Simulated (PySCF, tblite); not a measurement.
# C6H4N2S: changes of charge, electronic excitations, part 2 of 3

tblite 0.8.0 and PySCF 2.14.0. Atoms count from 0. Earlier steps stand in the parts before.

## 9. Optimising the geometry at PBE0-D3(BJ)/def2-SVP

This step treats C6H4N2S+ (doublet), labelled `[CH]1C=CC2=N[S+]=NC2=C1` (the label fixes atoms and charge, not where charge and spin sit).

The job: settings as JSON, then the geometry in Å.

```
{"job": {"xc": "PBE0", "basis": "def2-SVP", "d3": "d3bj", "grid": 1, "kind": "geom"}, "charge": 1, "multiplicity": 2}
C     -1.467128     0.792435     0.127433
C     -1.555514    -0.601284     0.119757
C     -0.420631    -1.382937    -0.025472
C      0.844886    -0.787213    -0.051677
N      2.047082    -1.328589    -0.105328
S      3.175088    -0.201055    -0.284690
N      2.182940     1.061129    -0.274967
C      0.932100     0.675159    -0.111017
C     -0.235119     1.424222     0.074958
H     -2.369890     1.380323     0.203637
H     -2.524637    -1.070850     0.200930
H     -0.495281    -2.443230    -0.233263
H     -0.138778     2.481589     0.288902
```

Standard output:

```text
step   0  E = -737.49810587  max force = 0.038018
step   1  E = -737.50572494  max force = 0.036468
step   2  E = -737.50655478  max force = 0.011231
step   3  E = -737.50215512  max force = 0.046147
step   4  E = -737.50701018  max force = 0.029061
step   5  E = -737.50849384  max force = 0.003285
step   6  E = -737.50854172  max force = 0.000753
step   7  E = -737.50854487  max force = 0.000257
optimisation converged
```

It took 1.7 min on 1 thread of Intel Xeon 6975P-C, shared host.

Along the way: (the energy doesn't fall at every step)

```tsv
step	energy from step 0 (eV)	largest force component (eV/Å)
0	0.0000	1.9550
1	-0.2073	1.8753
2	-0.2299	0.5775
3	-0.1102	2.3730
4	-0.2423	1.4944
5	-0.2827	0.1689
6	-0.2840	0.0387
7	-0.2841	0.0132
```

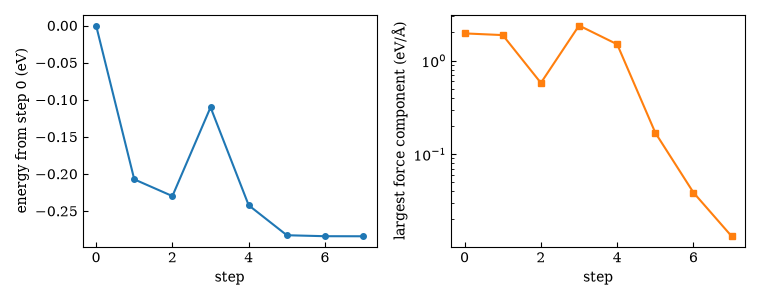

Energy and largest force along the relaxation.

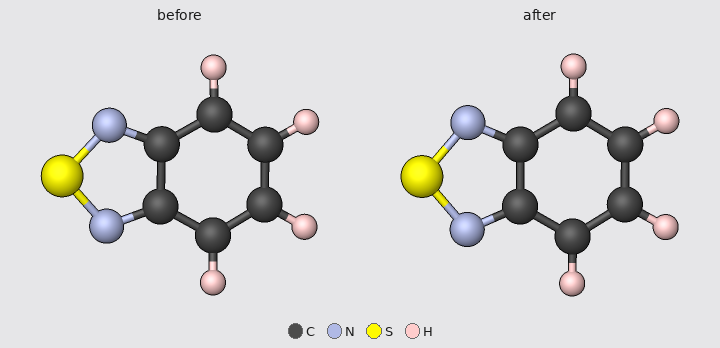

Before and after, at one scale.

Close pairs (by a distance rule), those that changed most:

```tsv
bond	before (Å)	after (Å)	change (Å)
C0–C8	1.386	1.414	+0.029
C1–C2	1.386	1.414	+0.029
N4–S5	1.605	1.633	+0.028
S5–N6	1.605	1.633	+0.028
C3–C7	1.466	1.439	-0.027
C2–C3	1.399	1.418	+0.019
C7–C8	1.399	1.418	+0.018
C1–H10	1.080	1.093	+0.013
```

The end geometry stands in the next job.

```tsv
at the end point	value
point group (found at 0.08 Å tolerance)	C2v
rotational constants (GHz, main isotopes)	3.810, 1.229, 0.929
⟨S²⟩	0.775
```

## 10. Single point (C6H4N2S): PBE0-D3(BJ)/ma-def2-SVP

Geometry: PBE0-D3(BJ)/def2-SVP, that of another charge or spin state.

The job: settings as JSON, then the geometry in Å.

```
{"job": {"kind": "sp", "xc": "PBE0", "basis": "ma-def2-SVP", "d3": "d3bj", "grid": 2}, "charge": 0, "multiplicity": 1}
C     -1.471150     0.780052     0.180044
C     -1.554355    -0.608527     0.134073
C     -0.400359    -1.411969    -0.016663
C      0.858217    -0.768156    -0.122039
N      2.040302    -1.359363    -0.268559
S      3.164971    -0.177933    -0.335880
N      2.189334     1.122550    -0.182208
C      0.944502     0.667361    -0.072821
C     -0.228937     1.448272     0.077989
H     -2.382774     1.371093     0.296561
H     -2.530341    -1.092965     0.216276
H     -0.462539    -2.502911    -0.052333
H     -0.159985     2.538808     0.112840
```

Standard output:

```text
coarse grid: 12744 points
cycle   1  E = -737.7164301173  dE =  1.768e+00  |g| = 3.982e-01  |ddm| = 2.564e+01
cycle   2  E = -737.6685934041  dE =  4.784e-02  |g| = 5.636e-01  |ddm| = 2.796e+01
cycle   3  E = -737.7590746013  dE = -9.048e-02  |g| = 7.993e-02  |ddm| = 1.216e+01
cycle   4  E = -737.7604312018  dE = -1.357e-03  |g| = 4.900e-02  |ddm| = 5.082e-01
cycle   5  E = -737.7610092318  dE = -5.780e-04  |g| = 9.602e-03  |ddm| = 2.265e-01
cycle   6  E = -737.7610272971  dE = -1.807e-05  |g| = 3.827e-03  |ddm| = 5.761e-02
cycle   7  E = -737.7610312412  dE = -3.944e-06  |g| = 6.263e-04  |ddm| = 2.604e-02
final grid: 122472 points
cycle   8  E = -737.8393087654  dE = -1.730e-05  |g| = 8.792e-03  |ddm| = 2.426e-01
cycle   9  E = -737.8392715163  dE =  3.725e-05  |g| = 1.422e-02  |ddm| = 3.431e-01
cycle  10  E = -737.8393292252  dE = -5.771e-05  |g| = 1.576e-03  |ddm| = 2.566e-01
cycle  11  E = -737.8393298255  dE = -6.003e-07  |g| = 5.524e-04  |ddm| = 1.211e-02
cycle  12  E = -737.8393298879  dE = -6.235e-08  |g| = 2.427e-04  |ddm| = 6.110e-03
cycle  13  E = -737.8393299012  dE = -1.330e-08  |g| = 7.555e-05  |ddm| = 8.479e-04
cycle  14  E = -737.8393299025  dE = -1.307e-09  |g| = 1.275e-05  |ddm| = 4.933e-04
converged SCF energy = -737.8393299025
```

Wall time 10 s (1 thread of Intel Xeon 6975P-C, shared host).

## 11. Single point (C6H4N2S+ (doublet), [CH]1C=CC2=N[S+]=NC2=C1): PBE0-D3(BJ)/ma-def2-SVP

Geometry: PBE0-D3(BJ)/def2-SVP.

Settings changed since step 10:

```diff
@@ -1,2 +1,2 @@
-{"job": {"kind": "sp", "xc": "PBE0", "basis": "ma-def2-SVP", "d3": "d3bj", "grid": 2}, "charge": 0, "multiplicity": 1}
+{"job": {"kind": "sp", "xc": "PBE0", "basis": "ma-def2-SVP", "d3": "d3bj", "grid": 2}, "charge": 1, "multiplicity": 2}
 C     -1.471150     0.780052     0.180044
```

Standard output:

```text
final grid: 122472 points
cycle   1  E = -737.4696943793  dE =  1.673e-02  |g| = 2.770e-01  |ddm| = 2.532e+00
cycle   2  E = -737.3682247872  dE =  1.015e-01  |g| = 4.912e-01  |ddm| = 1.033e+01
cycle   3  E = -737.5144159676  dE = -1.462e-01  |g| = 7.458e-02  |ddm| = 6.714e+00
cycle   4  E = -737.5169425514  dE = -2.527e-03  |g| = 2.071e-02  |ddm| = 3.772e-01
cycle   5  E = -737.5171246926  dE = -1.821e-04  |g| = 1.004e-02  |ddm| = 4.084e-01
cycle   6  E = -737.5171880398  dE = -6.335e-05  |g| = 3.362e-03  |ddm| = 2.260e-01
cycle   7  E = -737.5171981574  dE = -1.012e-05  |g| = 1.532e-03  |ddm| = 2.975e-02
cycle   8  E = -737.5172017544  dE = -3.597e-06  |g| = 4.740e-04  |ddm| = 4.659e-02
cycle   9  E = -737.5172018996  dE = -1.452e-07  |g| = 2.284e-04  |ddm| = 5.853e-03
cycle  10  E = -737.5172019352  dE = -3.558e-08  |g| = 6.671e-05  |ddm| = 2.064e-03
cycle  11  E = -737.5172019390  dE = -3.771e-09  |g| = 6.281e-05  |ddm| = 1.703e-03
converged SCF energy = -737.5172019390
```

Wall time 22 s (1 thread of Intel Xeon 6975P-C, shared host); peak memory 0.7 GiB.

## 12. Single point (C₆H₄N₂S): PBE0-D3(BJ)/ma-def2-SVP in dichloromethane

Geometry: PBE0-D3(BJ)/def2-SVP.

The job: settings as JSON, then the geometry in Å.

```
{"job": {"kind": "sp", "xc": "PBE0", "basis": "ma-def2-SVP", "d3": "d3bj", "grid": 2, "solvent": "dichloromethane"}, "charge": 0, "multiplicity": 1}
C     -1.440076     0.806892     0.159974
C     -1.536754    -0.618009     0.092493
C     -0.428760    -1.412168    -0.043484
C      0.842790    -0.778843    -0.116093
N      2.026962    -1.378656    -0.247276
S      3.145434    -0.200320    -0.274056
N      2.196086     1.110007    -0.123162
C      0.940931     0.664984    -0.045003
C     -0.234268     1.453870     0.094398
H     -2.358674     1.388585     0.266534
H     -2.525915    -1.078085     0.151479
H     -0.492943    -2.499778    -0.095853
H     -0.150918     2.540248     0.144707
```

Standard output:

```text
final grid: 122472 points
cycle   1  E = -737.8500805498  dE = -5.197e-04  |g| = 2.322e-02  |ddm| = 4.694e+00
cycle   2  E = -737.8498879943  dE =  1.926e-04  |g| = 3.682e-02  |ddm| = 3.868e-01
cycle   3  E = -737.8502248942  dE = -3.369e-04  |g| = 2.228e-03  |ddm| = 3.925e-01
cycle   4  E = -737.8502260030  dE = -1.109e-06  |g| = 8.411e-04  |ddm| = 4.794e-02
cycle   5  E = -737.8502261676  dE = -1.645e-07  |g| = 4.322e-04  |ddm| = 1.354e-02
cycle   6  E = -737.8502262205  dE = -5.288e-08  |g| = 1.285e-04  |ddm| = 1.152e-02
cycle   7  E = -737.8502262234  dE = -2.901e-09  |g| = 6.989e-05  |ddm| = 8.022e-04
converged SCF energy = -737.8502262234
```

Run time: 8.2 s. Hardware: 1 thread of Intel Xeon 6975P-C, shared host; peak memory 0.71 GiB.

## 13. Single point (C₆H₄N₂S+ (doublet), [CH]1C=CC2=N[S+]=NC2=C1): PBE0-D3(BJ)/ma-def2-SVP in dichloromethane

Geometry: PBE0-D3(BJ)/def2-SVP.

The job: settings as JSON, then the geometry in Å.

```
{"job": {"kind": "sp", "xc": "PBE0", "basis": "ma-def2-SVP", "d3": "d3bj", "grid": 2, "solvent": "dichloromethane"}, "charge": 1, "multiplicity": 2}
C     -1.471150     0.780052     0.180044
C     -1.554355    -0.608527     0.134073
C     -0.400359    -1.411969    -0.016663
C      0.858217    -0.768156    -0.122039
N      2.040302    -1.359363    -0.268559
S      3.164971    -0.177933    -0.335880
N      2.189334     1.122550    -0.182208
C      0.944502     0.667361    -0.072821
C     -0.228937     1.448272     0.077989
H     -2.382774     1.371093     0.296561
H     -2.530341    -1.092965     0.216276
H     -0.462539    -2.502911    -0.052333
H     -0.159985     2.538808     0.112840
```

Standard output:

```text
final grid: 122472 points
cycle   1  E = -737.5944225658  dE = -4.801e-04  |g| = 3.081e-02  |ddm| = 1.874e+00
cycle   2  E = -737.5933552124  dE =  1.067e-03  |g| = 5.459e-02  |ddm| = 8.260e-01
cycle   3  E = -737.5949586331  dE = -1.603e-03  |g| = 3.297e-03  |ddm| = 1.828e-01
cycle   4  E = -737.5949648772  dE = -6.244e-06  |g| = 1.727e-03  |ddm| = 1.853e-02
cycle   5  E = -737.5949682885  dE = -3.411e-06  |g| = 1.002e-03  |ddm| = 6.673e-02
cycle   6  E = -737.5949699054  dE = -1.617e-06  |g| = 3.787e-04  |ddm| = 1.202e-02
cycle   7  E = -737.5949701432  dE = -2.378e-07  |g| = 2.640e-04  |ddm| = 5.651e-03
cycle   8  E = -737.5949702050  dE = -6.177e-08  |g| = 1.100e-04  |ddm| = 2.473e-03
cycle   9  E = -737.5949702108  dE = -5.834e-09  |g| = 4.966e-05  |ddm| = 1.412e-03
converged SCF energy = -737.5949702108
```

Run time: 15 s. Hardware: 1 thread of Intel Xeon 6975P-C, shared host; peak memory 0.7 GiB.

## 14. Single point (C₆H₄N₂S− (doublet)): PBE0-D3(BJ)/ma-def2-SVP

Geometry: PBE0-D3(BJ)/def2-SVP, that of another charge or spin state.

The job: settings as JSON, then the geometry in Å.

```
{"job": {"kind": "sp", "xc": "PBE0", "basis": "ma-def2-SVP", "d3": "d3bj", "grid": 2}, "charge": -1, "multiplicity": 2}
C     -1.440076     0.806892     0.159974
C     -1.536754    -0.618009     0.092493
C     -0.428760    -1.412168    -0.043484
C      0.842790    -0.778843    -0.116093
N      2.026962    -1.378656    -0.247276
S      3.145434    -0.200320    -0.274056
N      2.196086     1.110007    -0.123162
C      0.940931     0.664984    -0.045003
C     -0.234268     1.453870     0.094398
H     -2.358674     1.388585     0.266534
H     -2.525915    -1.078085     0.151479
H     -0.492943    -2.499778    -0.095853
H     -0.150918     2.540248     0.144707
```

Standard output:

```text
final grid: 122472 points
cycle   1  E = -737.8403557601  dE =  1.029e-02  |g| = 2.474e-01  |ddm| = 6.658e+00
cycle   2  E = -737.7839212944  dE =  5.643e-02  |g| = 4.116e-01  |ddm| = 2.860e+00
cycle   3  E = -737.8730980849  dE = -8.918e-02  |g| = 6.507e-02  |ddm| = 1.037e+00
cycle   4  E = -737.8754107537  dE = -2.313e-03  |g| = 1.092e-02  |ddm| = 3.960e-01
cycle   5  E = -737.8754852464  dE = -7.449e-05  |g| = 6.867e-03  |ddm| = 1.411e-01
cycle   6  E = -737.8755200617  dE = -3.482e-05  |g| = 1.744e-03  |ddm| = 1.252e-01
cycle   7  E = -737.8755250703  dE = -5.009e-06  |g| = 1.374e-03  |ddm| = 2.925e-02
cycle   8  E = -737.8755264665  dE = -1.396e-06  |g| = 4.754e-04  |ddm| = 9.637e-03
cycle   9  E = -737.8755266310  dE = -1.645e-07  |g| = 1.055e-04  |ddm| = 6.362e-03
cycle  10  E = -737.8755266321  dE = -1.101e-09  |g| = 1.363e-04  |ddm| = 1.080e-03
cycle  11  E = -737.8755266420  dE = -9.992e-09  |g| = 2.816e-05  |ddm| = 1.012e-03
converged SCF energy = -737.8755266420
```

It took 18 s on 1 thread of Intel Xeon 6975P-C, shared host; peak memory 0.7 GiB.

## 15. Geometry optimisation with GFN2-xTB

This step treats C₆H₄N₂S− (doublet), labelled `[CH]1C=CC2=NS[N-]C2=C1` (the label fixes atoms and charge, not where charge and spin sit).

The job: settings as JSON, then the geometry in Å.

```
{"job": {"kind": "relax", "xc": "GFN2-xTB", "basis": "xTB"}, "charge": -1, "multiplicity": 2}
C     -1.423800     0.800800     0.154700
C     -1.547500    -0.609400     0.069500
C     -0.411300    -1.419800    -0.040300
C      0.840300    -0.764200    -0.136700
N      2.023700    -1.382500    -0.235900
S      3.134400    -0.202000    -0.282800
N      2.196500     1.115800    -0.134200
C      0.952400     0.674000    -0.040000
C     -0.225300     1.447000     0.093200
H     -2.368000     1.385900     0.271800
H     -2.532800    -1.082100     0.144600
H     -0.501400    -2.506500    -0.096000
H     -0.162100     2.542600     0.161300
```

Standard output:

```text
step      E/eV     max force
  0    -657.62742    2.289
  1    -657.75040    1.118
  2    -657.77613    0.342
  3    -657.78408    0.200
  4    -657.78721    0.151
  5    -657.78961    0.089
  6    -657.79026    0.059
  7    -657.79071    0.059
  8    -657.79093    0.044
  9    -657.79102    0.022
 10    -657.79105    0.017
 11    -657.79108    0.015
 12    -657.79110    0.014
 13    -657.79112    0.015
 14    -657.79114    0.013
 15    -657.79115    0.011
 16    -657.79116    0.008
```

Relaxation path:

```tsv
step	energy from step 0 (eV)	largest force (eV/Å)
0	0.0000	2.2893
1	-0.1230	1.1181
2	-0.1487	0.3423
3	-0.1567	0.2001
4	-0.1598	0.1515
5	-0.1622	0.0886
6	-0.1628	0.0592
7	-0.1633	0.0591
8	-0.1635	0.0441
9	-0.1636	0.0220
10	-0.1636	0.0170
11	-0.1637	0.0146
12	-0.1637	0.0136
13	-0.1637	0.0152
14	-0.1637	0.0133
15	-0.1637	0.0114
16	-0.1637	0.0081
```

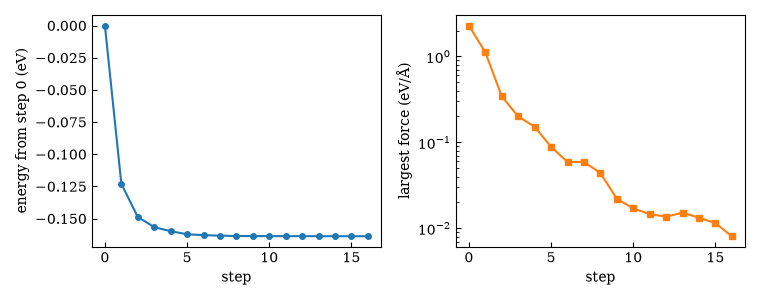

Energy and largest force along the relaxation.

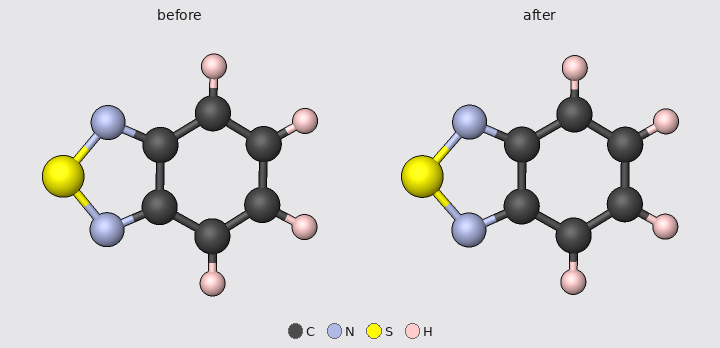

Before and after, at one scale.

Distances of close pairs at the start and the end, largest changes first:

```tsv
bond	before (Å)	after (Å)	change (Å)
N4–S5	1.622	1.667	+0.045
S5–N6	1.624	1.667	+0.043
C0–H9	1.117	1.086	-0.031
C0–C1	1.418	1.389	-0.029
C0–C8	1.363	1.387	+0.024
C2–C3	1.416	1.396	-0.020
C7–C8	1.415	1.396	-0.019
C8–H12	1.100	1.082	-0.017
```

The final coordinates are the input of the step that follows.

## 16. Harmonic vibrations with GFN2-xTB

The job: settings as JSON, then the geometry in Å.

```
{"job": {"kind": "ir", "xc": "GFN2-xTB", "basis": "xTB"}, "charge": -1, "multiplicity": 2}
C     -1.454607     0.786788     0.158958
C     -1.548185    -0.597641     0.088691
C     -0.417431    -1.389667    -0.047117
C      0.834259    -0.774556    -0.117175
N      2.015635    -1.388430    -0.249441
S      3.184756    -0.200738    -0.282868
N      2.184462     1.123433    -0.127199
C      0.930996     0.662629    -0.046971
C     -0.227101     1.429765     0.094318
H     -2.358579     1.378278     0.266604
H     -2.524378    -1.070086     0.140672
H     -0.490749    -2.468405    -0.099578
H     -0.153960     2.508329     0.150309
```

Standard output:

```text
mode    cm-1     km/mol
  1     181.7      0.02
  2     203.5      0.00
  3     342.7      5.83
  4     364.4      6.83
  5     440.3     14.68
  6     477.4      0.45
  7     508.2      0.01
  8     571.3      0.46
  9     619.7      5.56
 10     691.4      0.01
 11     731.7     26.62
 12     758.4     74.61
 13     794.4     31.95
 14     795.9      0.01
 15     830.0      1.37
 16     854.3      4.38
 17     860.1      1.01
 18     877.5      0.03
 19    1061.7      0.02
 20    1129.0      7.13
 21    1174.8      3.10
 22    1233.3      7.55
 23    1316.0     16.45
 24    1320.6    138.58
 25    1360.7      2.12
 26    1454.9      0.17
 27    1463.1      3.88
 28    1526.7     42.27
 29    1545.7     28.71
 30    2989.5     44.56
 31    3005.7    261.06
 32    3036.8    258.41
 33    3043.1     54.70
ZPE 224.687  H(298)-E 244.514  G(298)-E 142.941 kJ/mol  S 340.68 J/(mol K)
```

Which atoms move in the most intense modes:

```tsv
cm⁻¹	km/mol	atoms
758	74.6	N4 35 %, N6 34 %, S5 22 %
794	31.9	N6 41 %, N4 40 %
1321	138.6	C7 23 %, C3 22 %, N6 11 %, N4 10 %
1527	42.3	C2 25 %, C8 25 %, C0 11 %, C1 11 %
2990	44.6	H10 49 %, H9 43 %
3006	261.1	H9 43 %, H10 38 %
3037	258.4	H11 47 %, H12 45 %
3043	54.7	H12 42 %, H11 40 %
```

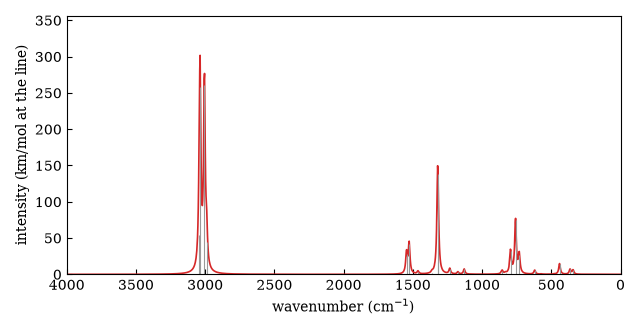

The infrared spectrum from these modes, unscaled. Lines are broadened to a width of 14 cm⁻¹ (Lorentzian).

## 17. Optimising the geometry at PBE0-D3(BJ)/def2-SVP

This step treats C₆H₄N₂S− (doublet), labelled `[CH]1C=CC2=NS[N-]C2=C1` (the label fixes atoms and charge, not where charge and spin sit).

Settings changed since step 16:

```diff
@@ -1,2 +1,2 @@
-{"job": {"kind": "ir", "xc": "GFN2-xTB", "basis": "xTB"}, "charge": -1, "multiplicity": 2}
+{"job": {"xc": "PBE0", "basis": "def2-SVP", "d3": "d3bj", "grid": 1, "kind": "geom"}, "charge": -1, "multiplicity": 2}
 C     -1.454607     0.786788     0.158958
```

Standard output:

```text
step   0  E = -737.85480220  max force = 0.014416
step   1  E = -737.85698656  max force = 0.002426
step   2  E = -737.85700673  max force = 0.000204
step   3  E = -737.85700700  max force = 0.000190
optimisation converged
```

Wall time 48 s (1 thread of Intel Xeon 6975P-C, shared host).

The steps of the relaxation:

```tsv
step	energy from step 0 (eV)	largest force component (eV/Å)
0	0.0000	0.7413
1	-0.0594	0.1247
2	-0.0600	0.0105
3	-0.0600	0.0098
```

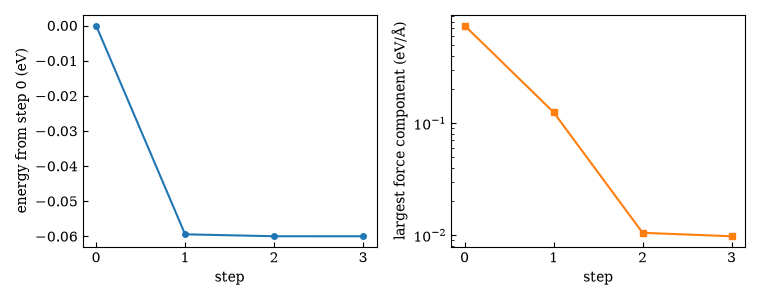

Energy and force, step by step.

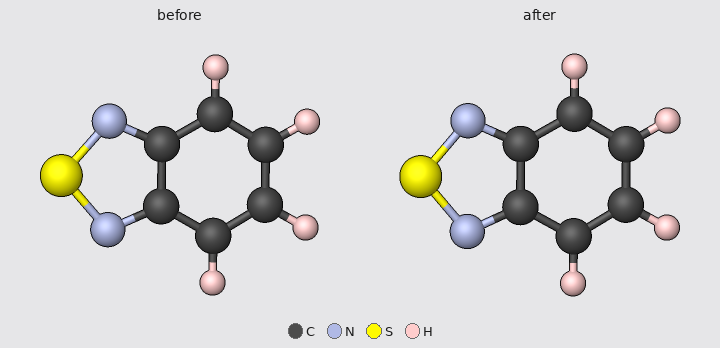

Before and after, at one scale.

Distances of close pairs at the start and the end, largest changes first:

```tsv
bond	before (Å)	after (Å)	change (Å)
C3–C7	1.442	1.461	+0.019
C7–C8	1.396	1.414	+0.018
C2–C3	1.396	1.415	+0.018
S5–N6	1.667	1.680	+0.013
C0–C1	1.389	1.402	+0.013
N4–S5	1.667	1.679	+0.013
C0–C8	1.387	1.399	+0.011
C1–C2	1.387	1.399	+0.011
```

The final coordinates are the input of the step that follows.

```tsv
at the end point	value
point group (found at 0.08 Å tolerance)	C2v
rotational constants (GHz, main isotopes)	3.742, 1.215, 0.917
⟨S²⟩	0.767
```

## 18. Single point (C₆H₄N₂S): PBE0-D3(BJ)/ma-def2-SVP

Geometry: PBE0-D3(BJ)/def2-SVP, that of another charge or spin state.

The job: settings as JSON, then the geometry in Å.

```
{"job": {"kind": "sp", "xc": "PBE0", "basis": "ma-def2-SVP", "d3": "d3bj", "grid": 2}, "charge": 0, "multiplicity": 1}
C     -1.476082     0.783257     0.171214
C     -1.561958    -0.613665     0.088856
C     -0.413493    -1.397824    -0.060542
C      0.856491    -0.778807    -0.129749
N      2.039566    -1.398163    -0.272131
S      3.195349    -0.179799    -0.290057
N      2.197154     1.160002    -0.116349
C      0.946148     0.677049    -0.042270
C     -0.239462     1.433683     0.107424
H     -2.390493     1.374845     0.286761
H     -2.542426    -1.098823     0.141801
H     -0.472388    -2.487499    -0.125321
H     -0.164813     2.522442     0.170719
```

Standard output:

```text
coarse grid: 12744 points
cycle   1  E = -737.7165317453  dE =  1.613e+00  |g| = 3.904e-01  |ddm| = 2.716e+01
cycle   2  E = -737.6670909909  dE =  4.944e-02  |g| = 5.553e-01  |ddm| = 2.910e+01
cycle   3  E = -737.7571186735  dE = -9.003e-02  |g| = 8.832e-02  |ddm| = 1.202e+01
cycle   4  E = -737.7589697103  dE = -1.851e-03  |g| = 4.989e-02  |ddm| = 5.369e-01
cycle   5  E = -737.7595654301  dE = -5.957e-04  |g| = 1.071e-02  |ddm| = 3.018e-01
cycle   6  E = -737.7595885131  dE = -2.308e-05  |g| = 4.397e-03  |ddm| = 5.895e-02
cycle   7  E = -737.7595936360  dE = -5.123e-06  |g| = 5.821e-04  |ddm| = 3.879e-02
final grid: 122472 points
cycle   8  E = -737.8379665375  dE = -1.644e-05  |g| = 8.827e-03  |ddm| = 2.337e-01
cycle   9  E = -737.8379235595  dE =  4.298e-05  |g| = 1.483e-02  |ddm| = 3.604e-01
cycle  10  E = -737.8379876044  dE = -6.404e-05  |g| = 1.474e-03  |ddm| = 2.703e-01
cycle  11  E = -737.8379881640  dE = -5.597e-07  |g| = 4.853e-04  |ddm| = 1.589e-02
cycle  12  E = -737.8379882050  dE = -4.097e-08  |g| = 2.635e-04  |ddm| = 5.548e-03
cycle  13  E = -737.8379882205  dE = -1.549e-08  |g| = 8.840e-05  |ddm| = 8.879e-04
cycle  14  E = -737.8379882223  dE = -1.829e-09  |g| = 1.439e-05  |ddm| = 5.002e-04
converged SCF energy = -737.8379882223
```

It took 10 s on 1 thread of Intel Xeon 6975P-C, shared host.

(Part 2 of 3 ends here.)
